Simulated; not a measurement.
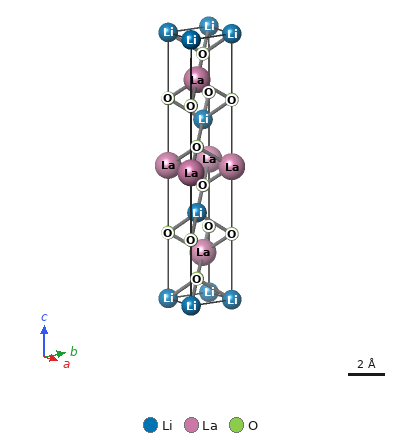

**Figure 1.** The input geometry (ball-and-stick view of the cell 3 times as large as that of the calculation, set on its symmetry axes, seen slightly off an axis). Near neighbours in the crystal (not all of them lie inside the picture): Li has 6 O at 2.46 Å; La has 6 O at 2.43 Å; O has 3 La at 2.43 Å and 3 Li at 2.46 Å.

# LiLaO2: single-point calculation

LiLaO2 (R-3m, 4 atoms in the cell), computed with DFT, PBE, plane waves, PAW, no spin polarisation.

The structure was built on a prototype by a generator; it need not be a known phase. The geometry comes from this level: r2SCAN. It belongs to a series of runs on one base structure; here: scf.occupations = fixed.

**Input**
```yaml
crystal:
  lattice:
    - [1.8155160982, 1.048188708, 5.0388302373]
    - [-1.8155160982, 1.048188708, 5.0388302373]
    - [0.0, -2.096377416, 5.0388302373]
  atoms:
    - { symbol: Li, position: [1.0, 0.0, 0.0] }
    - { symbol: La, position: [0.5, 0.5, 0.5] }
    - { symbol: O, position: [0.2476386855, 0.2476386855, 0.2476386855] }
    - { symbol: O, position: [0.7523613145, 0.7523613145, 0.7523613145] }
kpoints:
  mp_grid: { grid: [6, 6, 6] }
hamiltonian:
  xc: pbe
scf:
  occupations: { method: fixed }
  n_extra_bands: 5
output:
  forces: true
  stress: true
  eigenvalues: true
```

Hardware: 4 threads of Arm Neoverse N1, 98 GiB of memory available, shared host.

Run as:
```bash
dft run input.yaml --threads 4 --pin off --max-ram 3686MiB --backend cpu --events-out ev --progress --plain --runs-dir out
```

**Output**
```
basis.fft_grid_basis auto: the FFT boxes are laid along the combinations [[1, 0, -1], [0, 1, -1], [0, 0, 1]] of the cell's own vectors, 3.631, 3.631 and 5.458 Å long. The dense box has 25×25×40 points. Along the cell's own vectors, as sized, it would have 40×40×40, 2.56 times as many. Of the 12 symmetry operations that the crystal satisfies within crystal.symmetry.tolerance (time reversal apart; of a slab, those that keep its plane) the dense box along the cell's own vectors carries 12, and the one as laid loses 8 of those. basis.fft_grid_basis: typed keeps the cell's own vectors: state it where this run's energies or levels are differenced outside the engine with another run's, or held beside a run that keeps those vectors.
scf.n_extra_bands = 5 over 13 filled bands (N_el = 26.0): the run solves 18 bands
Engine: dft, aarch64-unknown-linux-gnu
Pseudopotentials: kind: paw
Pseudopotential: Li, paw, valence charge 3, recommended cutoff 420 eV (normal), Li.paw
Pseudopotential: La, paw, valence charge 11, recommended cutoff 420 eV (normal), La.paw
Pseudopotential: O, paw, valence charge 6, recommended cutoff 420 eV (normal), O.paw
Functional definition: PBE
  parameter kappa = 0.804
  parameter beta = 0.06672455060314922
  exchange = pbe_x(kappa = kappa, mu = beta*pi^2/3)
  correlation = pbe_c(beta = beta)
Crystal: 4 atoms, lattice volume = 57.533 Å³
Basis set: ecut = 420 eV, 1109 PW (Γ), FFT grids on a1−a3, a2−a3, a3, exchange–correlation on 50×50×80 points (8 copies of the dense FFT grid, shifted against one another)
Bands: 18, of which v1, the nominal top of the filled ones, is band 13 counted from 1 (12 counted from 0)
Symmetry: 12 space group operations
Space group: R-3m (ITA 166), of the structure as read, at distance tolerance 3.9e-5 Å
k-points: 32 of 216
Non-local potential: Li, projectors of the file, l = 0: 3, l = 1: 2, l = 2: 1
Non-local potential: La, projectors of the file, l = 0: 3, l = 1: 2, l = 2: 2, l = 3: 3
Non-local potential: O, projectors of the file, l = 0: 2, l = 1: 2, l = 2: 1
PAW form: soft (Blöchl's): semilocal exchange-correlation on the pseudo side does not see the compensation charge
PAW one-centre angular grid: Li, 110 points (default); XC on 64 Gauss nodes
PAW one-centre angular grid: La, 590 points (default); XC on 64 Gauss nodes
PAW one-centre angular grid: O, 110 points (default); XC on 64 Gauss nodes
Initial density: superposition of atomic densities (neutral atoms: chi_scale 0, normalization atom), corrected by the library's trained network
Initial wavefunctions: pseudopotential atomic-orbital guess
Functional: x = pbe(κ = 0.804, μ = 0.2195149727645171), c = pbe(β = 0.06672455060314922)
SCF iter   1: F=—  HF=-7595.204103 eV  |F-HF|=—  |Δ(HF+E_count)|=         —  Δρ=1.66e-3  dr2=1.76e-3  ethr=1.77e-3  ⟨swp⟩=3.8  Hψ=2285  notcnv=0  defer=56
preconditioner: auto → none  [insulator: Δε(μ)=4.054 eV  Ē_g=12.323 eV  n_scr=14 (ndim 8)  ℏωp=23.0 eV  f_vac=0.000  ε∞_Penn≈4.5]
SCF iter   2: F=—  HF=-7595.202976 eV  |F-HF|=—  |Δ(HF+E_count)|=   1.13e-3  Δρ=1.02e-3  dr2=6.19e-4  ethr=6.78e-6  ⟨swp⟩=3.0  Hψ=1326  notcnv=0  defer=95
SCF iter   3: F=—  HF=-7595.203004 eV  |F-HF|=—  |Δ(HF+E_count)|=   2.75e-5  Δρ=7.23e-4  dr2=1.66e-4  ethr=2.38e-6  ⟨swp⟩=2.3  Hψ=864  notcnv=0  defer=95
SCF iter   4: F=—  HF=-7595.203060 eV  |F-HF|=—  |Δ(HF+E_count)|=   5.66e-5  Δρ=2.56e-4  dr2=1.59e-5  ethr=6.38e-7  ⟨swp⟩=2.0  Hψ=736  notcnv=0  defer=57
SCF iter   5: F=—  HF=-7595.203071 eV  |F-HF|=—  |Δ(HF+E_count)|=   1.09e-5  Δρ=6.50e-5  dr2=1.11e-6  ethr=6.11e-8  ⟨swp⟩=2.1  Hψ=777  notcnv=0  defer=35
SCF iter   6: F=-7595.203075 eV  HF=-7595.203074 eV  |F-HF|=1.01e-7  |Δ(HF+E_count)|=   3.32e-6  Δρ=1.05e-5  dr2=2.62e-8  ethr=3.85e-10  ⟨swp⟩=9.1  Hψ=3352  notcnv=0
SCF 1 converged in 6 iterations: F = -7595.203075 eV  dr2 = 2.62e-8
  greatest PAW one-centre occupation: 1.000 electrons in one spin orbital (limit 2), on the Li atom at site 0 (counted from 0), in its partial waves of l = 0
```

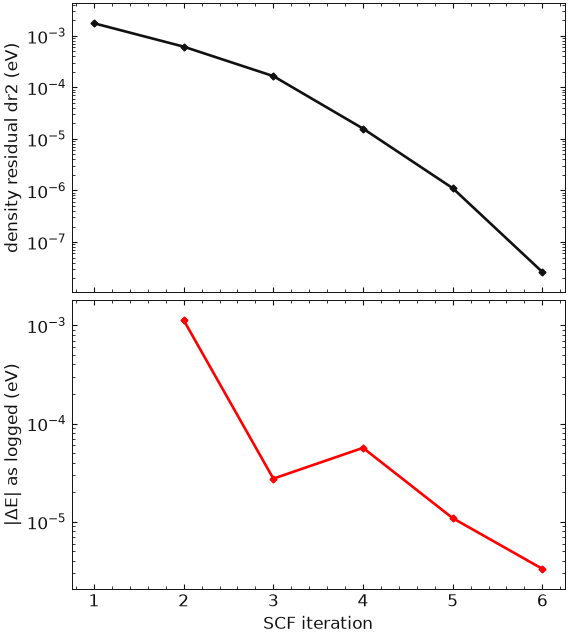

**Figure 2.** Convergence of the self-consistent field: density residual dr2 and size of the energy change against the SCF iteration. The residual falls at every step.

```
SCF converged after 6 iterations
Free energy (F): -7595.203075 eV
Harris-Foulkes:  -7595.203074 eV  (|F-HF|=1.01e-7)
Internal energy: -7595.203075 eV  (E = F + TS)
E sigma→0 (E₀):  -7595.203075 eV
Fermi energy:    7.408258 eV
--- Per-component energies (eV) ---
  E_band       = -114.426820
  E_kinetic    = 565.772736
  E_local      = -1145.905779  (includes V_loc(G=0)·N_el)
  E_nonlocal   = 159.333444
  E_hartree    = 403.591421
  E_xc         = -299.977156
  E_vxc        = -352.666865  (∫ρ·V_xc dr)
  E_paw        = -5753.911488  (= ΣΔE_a)
  E_vpaw       = -148.149523  (= ΣTr[D̂ρ^β])
  E_aug_tail   = 0.004783  (compensation charges beyond the density's cutoff)
  E_ewald      = -1524.111035
  E_smearing   = -0.000000  (= −TS)
  E_closure    = 0.000000  (closes the sum)
  Σ components = -7595.203075   (vs F -7595.203075, Δ=0.00e0)
--- Forces (eV/Å), atoms counted from 1 ---
  atom   1  Li    -0.00000000     0.00000000     0.00000000
  atom   2  La    -0.00000000     0.00000000    -0.00000000
  atom   3  O      0.00000000     0.00000000     0.00675615
  atom   4  O      0.00000000    -0.00000000    -0.00675615
  max |Σ_I F_I| component: 1.73e-18 eV/Å
--- Stress (GPa, compression-positive) ---
        1.112773       0.000000       0.000000
        0.000000       1.112773      -0.000000
        0.000000      -0.000000       1.128069
  P = ⅓ Tr σ = 1.1179 GPa (11.179 kbar)
--- Band table (eV; the first three rows and the last of 32) ---
  k-point 0: bands = ["-37.1910", "-22.3674", "-9.2466", "-8.1297", "-5.4504", "-5.4504", "-4.4509", "4.5471", "5.1832", "5.1832", "6.7286", "6.7286", "6.8723", "11.9115", "12.1774", "12.8464", "12.8464", "13.2193"]
  k-point 1: bands = ["-37.1906", "-22.3006", "-9.0965", "-8.6082", "-5.5670", "-5.2654", "-4.7204", "4.8481", "5.3181", "5.5153", "6.2592", "6.7361", "6.8609", "11.8089", "12.6488", "12.7105", "12.7617", "12.9490"]
  k-point 2: bands = ["-37.1897", "-22.1618", "-9.4634", "-8.6220", "-5.7869", "-5.7757", "-4.5762", "5.1219", "5.3840", "5.4302", "6.5507", "6.7460", "6.9607", "11.6743", "12.5851", "12.6133", "12.8472", "12.9185"]
  k-point 31: bands = ["-37.1909", "-22.3653", "-9.4325", "-7.9526", "-5.4538", "-5.4538", "-4.4084", "5.2789", "5.2789", "5.5525", "5.7056", "6.6459", "6.6459", "12.1731", "12.8405", "12.8458", "12.8458", "13.2193"]
```

**Key numbers**

| quantity | value |
| --- | --- |
| outcome | converged |
| space group (tolerance 0.01 Å) | R-3m (166) |
| electrons treated | 26 |
| free energy | −7595.2031 eV |
| Fermi energy | 7.408 eV |
| gap on the k-point mesh | 4.05 eV |
| pressure | 1.12 GPa |
| largest force (length of the vector) | 0.007 eV/Å |
| wall time | 1.4 s (CPU time 4.1 s) |
| peak memory | 0.39 GiB |

Settings chosen away from the usual ones: scf.occupations = fixed.
